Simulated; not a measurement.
**AlH5: from a guess to a relaxed structure**

Where does this trial cell of AlH5 go when cell and atoms are let free?

Computed with an electronic-structure code (DFT PBE, scalar-relativistic, plane waves, PAW, unless a step's input says otherwise).

## 1. The structure to begin with

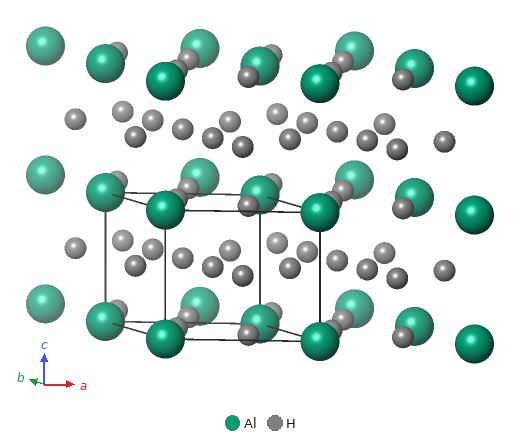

The starting structure, seen slightly off an axis (aluminium teal, hydrogen grey). 2×2×2 cells are drawn. Atoms on the faces are drawn again on the opposite ones.

Coordinates:

```
Al H
1.0
     4.27486    0.00000    0.00000
    -2.13743    3.70214    0.00000
     0.00000    0.00000    3.56385
Al H
1 5
Direct
  0.00000 0.00000 0.00000
  0.50000 0.00000 0.50000
  0.50000 0.50000 0.50000
  0.00000 0.50000 0.50000
  0.33333 0.66667 0.00000
  0.66667 0.33333 0.00000
```

The cell is invented: species swapped into a database cell of YFe5 (P6/mmm, No. 191), with Al on the Y sites and H on the Fe sites. The dimensions are guesses.

## 2. The guess as it stands, on a coarse mesh

input.yaml reads:

```yaml
crystal:
  lattice:
    - [4.27486182, 0.0, 0.0]
    - [-2.13743091, 3.70213893, 0.0]
    - [0.0, 0.0, 3.56384788]
  atoms:
    - { symbol: Al, position: [0.0, 0.0, 0.0] }
    - { symbol: H, position: [0.5, 0.0, 0.5] }
    - { symbol: H, position: [0.5, 0.5, 0.5] }
    - { symbol: H, position: [0.0, 0.5, 0.5] }
    - { symbol: H, position: [0.33333333, 0.66666667, 0.0] }
    - { symbol: H, position: [0.66666667, 0.33333333, 0.0] }
basis:
  ecutwfc: 420
kpoints:
  mp_grid: { grid: [6, 6, 6] }
hamiltonian:
  xc: pbe
scf:
  occupations: { method: gaussian, width: 0.1 }
  lower_state_search: "off"
output:
  forces: true
  stress: true
  eigenvalues: true
```

Run with:

```console
> dft run input.yaml --threads 1 --pin off --max-ram 2560MiB --backend cpu --events-out ev --progress --plain --runs-dir out
```

The log of the run (excerpt; [...] marks lines left out):

```text
[...]
SCF converged after 6 iterations
Free energy (F): -608.759555 eV
[...]
E sigma→0 (E₀):  -608.752224 eV
Entropy (-TS):   -0.014663 eV (-2.444 meV/atom)
Fermi energy:    1.031296 eV
[...]
--- Forces (eV/Å), atoms counted from 1 ---
  atom   1  Al     0.00000000     0.00000000     0.00000000
  atom   2  H     -0.00000000    -0.00000000     0.00000000
  atom   3  H      0.00000000     0.00000000     0.00000000
  atom   4  H      0.00000000     0.00000000     0.00000000
  atom   5  H      0.00000000     0.00000000     0.00000000
  atom   6  H     -0.00000000    -0.00000000     0.00000000
[...]
--- Stress (GPa, compression-positive) ---
      -19.464585       0.000000       0.000000
        0.000000     -19.464585       0.000000
        0.000000       0.000000     -17.015611
  P = ⅓ Tr σ = -18.6483 GPa (-186.483 kbar)
--- Band table (eV; the first three rows and the last of 28) ---
  k-point 0: bands = ["-7.7620", "0.9861", "1.2125", "1.2994", "1.2994", "2.2786", "3.8651", "3.8651", "5.2739", "11.7506"]
[...]
```

Wall time 1.6 s (1 thread of Intel Xeon at 2.70GHz, shared host); peak memory 0.31 GiB.

The probe gives pressure -18.6 GPa, largest force 0.00 eV/Å, gap on this mesh none (metal). A guess like this is first relaxed loosely on the coarse mesh.

## 3. Rough relaxation on the coarse mesh

Edit input.yaml of step 2 so:

```diff
@@ -25 +25,6 @@
   eigenvalues: true
+relax:
+  adjacent_minimum: "off"
+  f_tol: 0.04
+  max_steps: 70
+  cell: { stress_tol: 0.4 }
```

Run with:

```console
> dft run input.yaml --threads 1 --pin off --max-ram 2560MiB --backend cpu --events-out ev --progress --plain --runs-dir out
```

The log of the run:

```text
Warning: RAYON_NUM_THREADS=1 ignored (pool sized by the plan → 1); use --threads N
Engine: dft, x86_64-unknown-linux-gnu
Pseudopotentials: kind: paw
Pseudopotential: Al, paw, valence charge 3, recommended cutoff 420 eV (normal), Al.paw
Pseudopotential: H, paw, valence charge 1, recommended cutoff 420 eV (normal), H.paw
Functional definition: PBE
  parameter kappa = 0.804
  parameter beta = 0.06672455060314922
  exchange = pbe_x(kappa = kappa, mu = beta*pi^2/3)
  correlation = pbe_c(beta = beta)
Crystal: 6 atoms, lattice volume = 56.402 Å³
Basis set: ecut = 420 eV, 1121 PW (Γ), exchange–correlation on 60×60×48 points (8 copies of the dense FFT grid, shifted against one another)
Bands: 10, of which v1, the nominal top of the filled ones, is band 4 counted from 1 (3 counted from 0)
Symmetry: 24 space group operations
Space group: P6/mmm (ITA 191), of the structure as read, at distance tolerance 3.8e-5 Å
k-points: 28 of 216
Non-local potential: Al, projectors of the file, l = 0: 2, l = 1: 2, l = 2: 1
Non-local potential: H, projectors of the file, l = 0: 2, l = 1: 1
PAW form: soft (Blöchl's): semilocal exchange-correlation on the pseudo side does not see the compensation charge
PAW one-centre angular grid: Al, 110 points (default); XC on 64 Gauss nodes
PAW one-centre angular grid: H, 110 points (default); XC on 64 Gauss nodes
Initial density: superposition of atomic densities (neutral atoms: chi_scale 0, normalization atom), corrected by the library's trained network
Initial wavefunctions: pseudopotential atomic-orbital guess
Functional: x = pbe(κ = 0.804, μ = 0.2195149727645171), c = pbe(β = 0.06672455060314922)
SCF iter   1: F=—  HF=-608.756944 eV  |F-HF|=—  |Δ(HF+E_count)|=         —  Δρ=2.38e-3  dr2=3.68e-3  ethr=1.77e-3  ⟨swp⟩=5.2  Hψ=1948  notcnv=0
preconditioner: auto → none  [metal: Δε(μ)=0.080 eV  Ē_g=7.821 eV  σ=0.100 eV  W_gap=0.41  n_scr=8 (ndim 8)  ℏωp=14.0 eV  f_vac=0.000  D(μ)=2.83/eV (n_scr^D=26)  sad-step TF]
SCF iter   2: F=—  HF=-608.759045 eV  |F-HF|=—  |Δ(HF+E_count)|=   2.10e-3  Δρ=1.62e-3  dr2=1.71e-3  ethr=4.60e-5  ⟨swp⟩=1.0  Hψ=504  notcnv=0
SCF iter   3: F=—  HF=-608.759480 eV  |F-HF|=—  |Δ(HF+E_count)|=   4.35e-4  Δρ=1.18e-4  dr2=5.56e-6  ethr=2.13e-5  ⟨swp⟩=1.2  Hψ=272  notcnv=0
SCF iter   4: F=—  HF=-608.759557 eV  |F-HF|=—  |Δ(HF+E_count)|=   7.68e-5  Δρ=7.95e-5  dr2=6.24e-6  ethr=6.95e-8  ⟨swp⟩=2.0  Hψ=365  notcnv=0
SCF iter   5: F=—  HF=-608.759555 eV  |F-HF|=—  |Δ(HF+E_count)|=   1.29e-6  Δρ=2.62e-5  dr2=4.75e-7  ethr=6.95e-8  ⟨swp⟩=1.0  Hψ=257  notcnv=0
SCF iter   6: F=-608.759555 eV  HF=-608.759555 eV  |F-HF|=8.66e-10  |Δ(HF+E_count)|=   4.61e-8  Δρ=3.71e-6  dr2=6.38e-9  ethr=1.25e-9  ⟨swp⟩=6.3  Hψ=1132  notcnv=0
SCF 1 converged in 6 iterations: F = -608.759555 eV  dr2 = 6.38e-9
relax step   1: F+E_penalty+E_count = -608.75955542 eV  Δ(F+E_penalty+E_count) = +0.000e0 eV  max|allowed force component| = 2.304e-19 eV/Å  Δτ_max = 0.0000 Å  P = -18.648 GPa  Ω = 56.402 Å³  (6 SCF iters, dr2 threshold 1.00e-7 eV, accepted)
Crystal: 6 atoms, lattice volume = 48.874 Å³
Basis set: ecut = 420 eV, 947 PW (Γ), exchange–correlation on 60×60×48 points (8 copies of the dense FFT grid, shifted against one another)
Initial density: handed on by an earlier stage of this run
Initial wavefunctions: those handed on with the density
iter 1 solved again at ethr=3.97e-4 eV; its pass at ethr=3.10e-3 eV (dr2=3.18e-2 eV) is discarded
SCF iter   1: F=—  HF=-609.684576 eV  |F-HF|=—  |Δ(HF+E_count)|=         —  Δρ=6.31e-3  dr2=2.88e-2  ethr=3.97e-4  ⟨swp⟩=1.0  Hψ=2356  notcnv=0
preconditioner: auto → none  [metal: Δε(μ)=0.099 eV  Ē_g=8.704 eV  σ=0.100 eV  W_gap=0.46  n_scr=8 (ndim 8)  ℏωp=15.0 eV  f_vac=0.000  D(μ)=2.88/eV (n_scr^D=26)]
SCF iter   2: F=—  HF=-609.677202 eV  |F-HF|=—  |Δ(HF+E_count)|=   7.37e-3  Δρ=2.74e-3  dr2=4.47e-3  ethr=3.60e-4  ⟨swp⟩=1.0  Hψ=280  notcnv=0
SCF iter   3: F=—  HF=-609.676086 eV  |F-HF|=—  |Δ(HF+E_count)|=   1.12e-3  Δρ=4.43e-4  dr2=7.24e-5  ethr=5.59e-5  ⟨swp⟩=1.1  Hψ=288  notcnv=0
SCF iter   4: F=—  HF=-609.676117 eV  |F-HF|=—  |Δ(HF+E_count)|=   3.14e-5  Δρ=5.98e-5  dr2=6.55e-7  ethr=9.06e-7  ⟨swp⟩=2.0  Hψ=350  notcnv=0
iter 5 did not close the SCF: its close was put off for the readings that it lacked (scf_convergence_deferred on its scf_iter line)
SCF iter   5: F=-609.676119 eV  HF=-609.676119 eV  |F-HF|=3.40e-8  |Δ(HF+E_count)|=   1.29e-6  Δρ=1.69e-5  dr2=7.31e-8  ethr=8.19e-9  ⟨swp⟩=2.5  Hψ=391  notcnv=0
SCF iter   6: F=-609.676119 eV  HF=-609.676119 eV  |F-HF|=1.94e-10  |Δ(HF+E_count)|=   5.78e-8  Δρ=1.59e-6  dr2=8.78e-10  ethr=9.14e-10  ⟨swp⟩=1.2  Hψ=780  notcnv=0
SCF 2 converged in 6 iterations: F = -609.676119 eV  dr2 = 8.78e-10
relax step   2: F+E_penalty+E_count = -609.67611882 eV  Δ(F+E_penalty+E_count) = -9.166e-1 eV  max|allowed force component| = 6.385e-19 eV/Å  Δτ_max = 0.0000 Å  P = -19.572 GPa  Ω = 48.874 Å³  energy of the carried Pulay correction = +7.228e-3 eV  (6 SCF iters, dr2 threshold 6.00e-7 eV, accepted)
Crystal: 6 atoms, lattice volume = 42.388 Å³
Basis set: ecut = 420 eV, 851 PW (Γ), exchange–correlation on 60×60×48 points (8 copies of the dense FFT grid, shifted against one another)
iter 1 solved again at ethr=4.25e-4 eV; its pass at ethr=3.10e-3 eV (dr2=3.40e-2 eV) is discarded
SCF iter   1: F=—  HF=-610.493574 eV  |F-HF|=—  |Δ(HF+E_count)|=         —  Δρ=7.87e-3  dr2=3.20e-2  ethr=4.25e-4  ⟨swp⟩=1.0  Hψ=2317  notcnv=0
preconditioner: auto → none  [metal: Δε(μ)=0.095 eV  Ē_g=9.655 eV  σ=0.100 eV  W_gap=0.46  n_scr=8 (ndim 8)  ℏωp=16.1 eV  f_vac=0.000  D(μ)=1.66/eV (n_scr^D=8)]
SCF iter   2: F=—  HF=-610.485393 eV  |F-HF|=—  |Δ(HF+E_count)|=   8.18e-3  Δρ=3.50e-3  dr2=5.13e-3  ethr=4.00e-4  ⟨swp⟩=1.0  Hψ=280  notcnv=0
SCF iter   3: F=—  HF=-610.484046 eV  |F-HF|=—  |Δ(HF+E_count)|=   1.35e-3  Δρ=5.70e-4  dr2=8.70e-5  ethr=6.42e-5  ⟨swp⟩=1.0  Hψ=281  notcnv=0
SCF iter   4: F=—  HF=-610.484048 eV  |F-HF|=—  |Δ(HF+E_count)|=   2.13e-6  Δρ=7.77e-5  dr2=1.26e-6  ethr=1.09e-6  ⟨swp⟩=1.8  Hψ=343  notcnv=0
iter 5 did not close the SCF: its close was put off for the readings that it lacked (scf_convergence_deferred on its scf_iter line)
SCF iter   5: F=-610.484049 eV  HF=-610.484049 eV  |F-HF|=9.56e-9  |Δ(HF+E_count)|=   1.06e-6  Δρ=9.49e-6  dr2=1.72e-8  ethr=1.57e-8  ⟨swp⟩=2.1  Hψ=374  notcnv=0
SCF iter   6: F=-610.484049 eV  HF=-610.484049 eV  |F-HF|=2.16e-10  |Δ(HF+E_count)|=   1.33e-8  Δρ=9.04e-7  dr2=3.85e-10  ethr=2.16e-10  ⟨swp⟩=1.0  Hψ=775  notcnv=0
SCF 3 converged in 6 iterations: F = -610.484049 eV  dr2 = 3.85e-10
relax step   3: F+E_penalty+E_count = -610.48404880 eV  Δ(F+E_penalty+E_count) = -8.079e-1 eV  max|allowed force component| = 1.783e-18 eV/Å  Δτ_max = 0.0000 Å  P = -18.499 GPa  Ω = 42.388 Å³  energy of the carried Pulay correction = +1.434e-2 eV  (6 SCF iters, dr2 threshold 6.00e-7 eV, accepted)
[... from here on, the SCF cycles and remarks between the steps are left out ...]
relax step   4: F+E_penalty+E_count = -611.12844611 eV  Δ(F+E_penalty+E_count) = -6.444e-1 eV  max|allowed force component| = 1.735e-18 eV/Å  Δτ_max = 0.0000 Å  P = -14.697 GPa  Ω = 37.453 Å³  energy of the carried Pulay correction = +2.041e-2 eV  (6 SCF iters, dr2 threshold 6.00e-7 eV, accepted)
relax step   5: F+E_penalty+E_count = -611.60923812 eV  Δ(F+E_penalty+E_count) = -4.808e-1 eV  max|allowed force component| = 4.626e-18 eV/Å  Δτ_max = 0.0000 Å  P = -8.724 GPa  Ω = 33.604 Å³  energy of the carried Pulay correction = +2.560e-2 eV  (5 SCF iters, dr2 threshold 6.00e-7 eV, accepted)
relax step   6: F+E_penalty+E_count = -611.93236503 eV  Δ(F+E_penalty+E_count) = -3.231e-1 eV  max|allowed force component| = 4.819e-18 eV/Å  Δτ_max = 0.0000 Å  P = +1.866 GPa  Ω = 30.511 Å³  energy of the carried Pulay correction = +3.008e-2 eV  (6 SCF iters, dr2 threshold 6.00e-7 eV, accepted)
relax step   7: F+E_penalty+E_count = -612.02644750 eV  Δ(F+E_penalty+E_count) = -9.408e-2 eV  max|allowed force component| = 1.041e-17 eV/Å  Δτ_max = 0.0000 Å  P = +2.724 GPa  Ω = 30.728 Å³  energy of the carried Pulay correction = +2.975e-2 eV  (6 SCF iters, dr2 threshold 6.00e-7 eV, accepted)
relax step   8: F+E_penalty+E_count = -612.07186857 eV  Δ(F+E_penalty+E_count) = -4.542e-2 eV  max|allowed force component| = 7.421e-18 eV/Å  Δτ_max = 0.0000 Å  P = +4.229 GPa  Ω = 31.310 Å³  energy of the carried Pulay correction = +2.887e-2 eV  (6 SCF iters, dr2 threshold 6.00e-7 eV, accepted)
relax step   9: F+E_penalty+E_count = -612.08984214 eV  Δ(F+E_penalty+E_count) = -1.797e-2 eV  max|allowed force component| = 1.156e-18 eV/Å  Δτ_max = 0.0000 Å  P = +0.896 GPa  Ω = 32.371 Å³  energy of the carried Pulay correction = +2.732e-2 eV  (5 SCF iters, dr2 threshold 6.00e-7 eV, accepted)
relax step  10: F+E_penalty+E_count = -612.09041243 eV  Δ(F+E_penalty+E_count) = -5.703e-4 eV  max|allowed force component| = 1.156e-18 eV/Å  Δτ_max = 0.0000 Å  P = +0.057 GPa  Ω = 32.761 Å³  energy of the carried Pulay correction = +2.676e-2 eV  (6 SCF iters, dr2 threshold 6.00e-7 eV, accepted)
Basis set: ecut = 420 eV, 661 PW (Γ), exchange–correlation on 48×48×50 points (8 copies of the dense FFT grid, shifted against one another)
Initial wavefunctions: pseudopotential atomic-orbital guess (no wavefunctions were taken with the density)
iter 1 solved again at ethr=1.77e-7 eV; its pass at ethr=3.10e-3 eV (dr2=1.42e-5 eV) is discarded
SCF iter   1: F=—  HF=-612.082999 eV  |F-HF|=—  |Δ(HF+E_count)|=         —  Δρ=6.48e-4  dr2=1.24e-5  ethr=1.77e-7  ⟨swp⟩=2.2  Hψ=2468  notcnv=0
preconditioner: auto → none  [metal: Δε(μ)=0.096 eV  Ē_g=12.057 eV  σ=0.100 eV  W_gap=0.49  n_scr=2 (ndim 8)  ℏωp=18.3 eV  f_vac=0.000  D(μ)=0.90/eV (n_scr^D=2)]
SCF iter   2: F=—  HF=-612.083158 eV  |F-HF|=—  |Δ(HF+E_count)|=   1.59e-4  Δρ=3.29e-4  dr2=3.09e-6  ethr=1.54e-7  ⟨swp⟩=2.0  Hψ=385  notcnv=0
SCF iter   3: F=—  HF=-612.083192 eV  |F-HF|=—  |Δ(HF+E_count)|=   3.43e-5  Δρ=5.72e-6  dr2=3.32e-9  ethr=3.86e-8  ⟨swp⟩=2.0  Hψ=384  notcnv=0
iter 4 did not close the SCF: its close was put off for the readings that it lacked (scf_convergence_deferred on its scf_iter line)
SCF iter   4: F=-612.083192 eV  HF=-612.083192 eV  |F-HF|=4.32e-11  |Δ(HF+E_count)|=   6.94e-9  Δρ=8.82e-7  dr2=2.35e-10  ethr=4.14e-11  ⟨swp⟩=2.7  Hψ=383  notcnv=0
iter 5 did not close the SCF: its close was put off for the readings that it lacked (scf_convergence_deferred on its scf_iter line)
SCF iter   5: F=-612.083192 eV  HF=-612.083192 eV  |F-HF|=2.96e-12  |Δ(HF+E_count)|=  4.35e-11  Δρ=9.41e-8  dr2=5.14e-12  ethr=2.93e-12  ⟨swp⟩=2.0  Hψ=349  notcnv=0
SCF iter   6: F=-612.083192 eV  HF=-612.083192 eV  |F-HF|=0.00e0  |Δ(HF+E_count)|=  2.27e-13  Δρ=1.61e-8  dr2=3.10e-14  ethr=1.00e-12  ⟨swp⟩=1.0  Hψ=685  notcnv=0
SCF 11 converged in 6 iterations: F = -612.083192 eV  dr2 = 3.10e-14
relax step  11: F+E_penalty+E_count = -612.08319245 eV  Δ(F+E_penalty+E_count) = +7.220e-3 eV  max|allowed force component| = 3.469e-18 eV/Å  Δτ_max = 0.0000 Å  P = -0.059 GPa  Ω = 32.761 Å³  stress off target by 1.05e-1 GPa  SCF on the basis re-selected at this cell (its energy is not comparable with the rows above)  (6 SCF iters)
basis re-selected at this cell: Δ(F+E_penalty+E_count) = +7.220e-3 eV, ΔP = -0.115 GPa vs the last step (what re-selecting the basis moved, of the pressure what is left beyond the Pulay correction that the steps carried, after the strain that the cell walked since its last selection, with what the two solves' SCF thresholds leave and, on support functions, any second-order correction that the steps lacked; it is no measure of the basis error at this ecutwfc). The dense FFT grid was sized anew with the basis: this SCF ran on 24×24×25 points, the steps before it on 30×30×24, so part of this shift can come from that change (see relax.cell in the input reference). This SCF's stress stands 1.05e-1 GPa from its target on what of the cell is left free (relax.cell.stress_tol is 4.00e-1 GPa) and its largest allowed force component is 3.47e-18 eV/Å (relax.f_tol is 4.00e-2 eV/Å): within both
SCF converged after 6 iterations
Free energy (F): -612.083192 eV
Harris-Foulkes:  -612.083192 eV  (|F-HF|=0.00e0)
Internal energy: -612.078698 eV  (E = F + TS)
E sigma→0 (E₀):  -612.080945 eV
Entropy (-TS):   -0.004494 eV (-0.749 meV/atom)
Fermi energy:    5.240110 eV
--- Per-component energies (eV) ---
  E_band       = -2.248896
  E_kinetic    = 88.593923
  E_local      = -28.768049  (includes V_loc(G=0)·N_el)
  E_nonlocal   = 16.183501
  E_hartree    = 7.132394
  E_xc         = -84.028295
  E_vxc        = -86.551797  (∫ρ·V_xc dr)
  E_paw        = -469.107354  (= ΣΔE_a)
  E_vpaw       = -5.966172  (= ΣTr[D̂ρ^β])
  E_aug_tail   = -0.005089  (compensation charges beyond the density's cutoff)
  E_ewald      = -142.079728
  E_smearing   = -0.004494  (= −TS)
  E_closure    = 0.000000  (closes the sum)
  Σ components = -612.083192   (vs F -612.083192, Δ=0.00e0)
--- Forces (eV/Å), atoms counted from 1 ---
  atom   1  Al     0.00000000     0.00000000     0.00000000
  atom   2  H     -0.00000000    -0.00000000    -0.00000000
  atom   3  H     -0.00000000     0.00000000     0.00000000
  atom   4  H     -0.00000000     0.00000000     0.00000000
  atom   5  H      0.00000000     0.00000000     0.00000000
  atom   6  H      0.00000000    -0.00000000    -0.00000000
  max |Σ_I F_I| component: 1.73e-18 eV/Å
--- Stress (GPa, compression-positive) ---
       -0.104667      -0.000000       0.000000
       -0.000000      -0.104667       0.000000
        0.000000       0.000000       0.033386
  P = ⅓ Tr σ = -0.0586 GPa (-0.586 kbar)
--- Band table (eV; the first three rows and the last of 28) ---
  k-point 0: bands = ["-8.1931", "-0.3339", "5.3996", "7.1407", "8.7179", "8.7179", "12.3160", "12.3160", "12.9877", "16.7733"]
  k-point 1: bands = ["-7.9166", "-1.6228", "7.1227", "7.2191", "8.9084", "8.9084", "12.5326", "12.5326", "13.1502", "15.9362"]
  k-point 2: bands = ["-7.1095", "-3.7050", "7.3832", "9.3745", "9.3745", "10.3296", "13.1074", "13.1074", "13.4500", "14.4948"]
  k-point 27: bands = ["-1.1038", "-1.1038", "0.2564", "0.2564", "3.1354", "3.4734", "15.0364", "16.8996", "16.8996", "20.0206"]
--- Relaxed structure (10 steps of the walk, 10 accepted, 1 SCFs on fresh bases) ---
  F+E_penalty+E_count = -612.08319245 eV   max|allowed force component| = 3.469e-18 eV/Å   (the final SCF, on the basis selected at the relaxed cell)
  cell:  # Å, volume = 32.7614 Å³
    - [3.1900224680502762, 3.37178849889544e-34, 0.0]
    - [-1.5950112340251381, 2.7626404959746726, 0.0]
    - [0.0, 0.0, 3.717443957871361]
  atoms:
    - { symbol: Al, position: [-7.992244455359524e-35, 5.013956052378963e-35, 0.0] }
    - { symbol: H, position: [0.49999999999999994, 5.814100460400035e-35, 0.5000000000000001] }
    - { symbol: H, position: [0.5, 0.5, 0.5000000000000001] }
    - { symbol: H, position: [2.7755575615628914e-17, 0.5, 0.5000000000000001] }
    - { symbol: H, position: [0.3333333333333333, 0.6666666666666666, 0.0] }
    - { symbol: H, position: [0.6666666666666666, 0.3333333333333333, 0.0] }
```

Wall time 15 s (1 thread of Intel Xeon at 2.70GHz, shared host); peak memory 0.33 GiB.

Step by step:

| step | energy from step 1 (eV/cell) | largest force component (eV/Å) | pressure (GPa) | volume (Å³) |
| --- | --- | --- | --- | --- |
| 1 | 0.0000 | 0.0000 | -18.65 | 56.40 |
| 2 | -0.9166 | 0.0000 | -19.57 | 48.87 |
| 3 | -1.7245 | 0.0000 | -18.50 | 42.39 |
| 4 | -2.3689 | 0.0000 | -14.70 | 37.45 |
| 5 | -2.8497 | 0.0000 | -8.72 | 33.60 |
| 6 | -3.1728 | 0.0000 | 1.87 | 30.51 |
| 7 | -3.2669 | 0.0000 | 2.72 | 30.73 |
| 8 | -3.3123 | 0.0000 | 4.23 | 31.31 |
| 9 | -3.3303 | 0.0000 | 0.90 | 32.37 |
| 10 | -3.3309 | 0.0000 | 0.06 | 32.76 |
| 11 | -3.3236 | 0.0000 | -0.06 | 32.76 |

Step 1 is the start. Step 11 repeats the geometry before it on a plane-wave basis chosen anew for that cell, so its energy need not be comparable with the rows above.

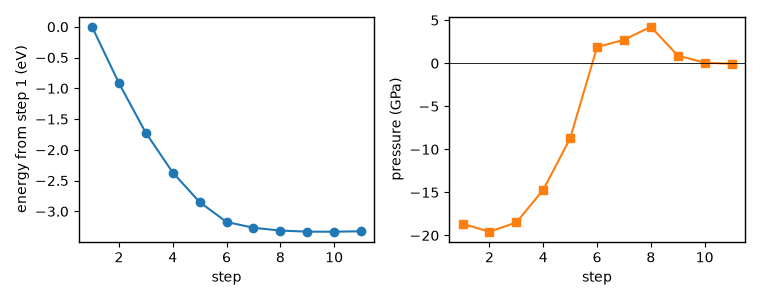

Energy and pressure along the relaxation.

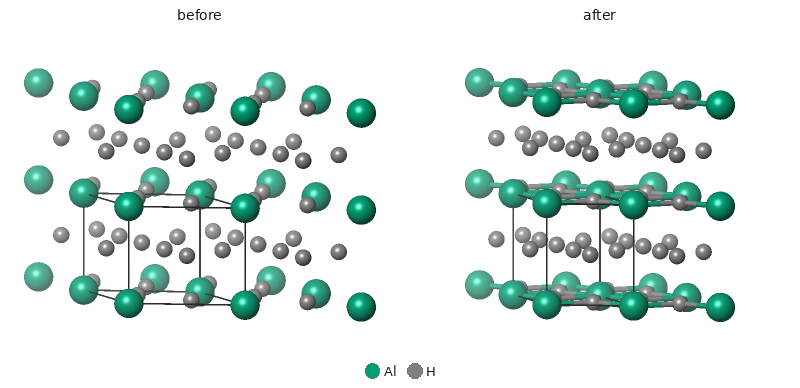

Before and after, at one scale.

|  | before | after | change |
| --- | --- | --- | --- |
| a (Å) | 4.275 | 3.190 | -25.4 % |
| b (Å) | 4.275 | 3.190 | -25.4 % |
| c (Å) | 3.564 | 3.717 | +4.3 % |
| volume (Å³/atom) | 9.40 | 5.46 | -41.9 % |
| shortest distance (Å) | 2.137 | 1.595 | -25.4 % |
| space group (0.01 Å) | P6/mmm | P6/mmm | same |

The run keeps the 24 symmetry operations of the start, so it could not have lowered the symmetry.

(Part 1 of 2 ends here.)
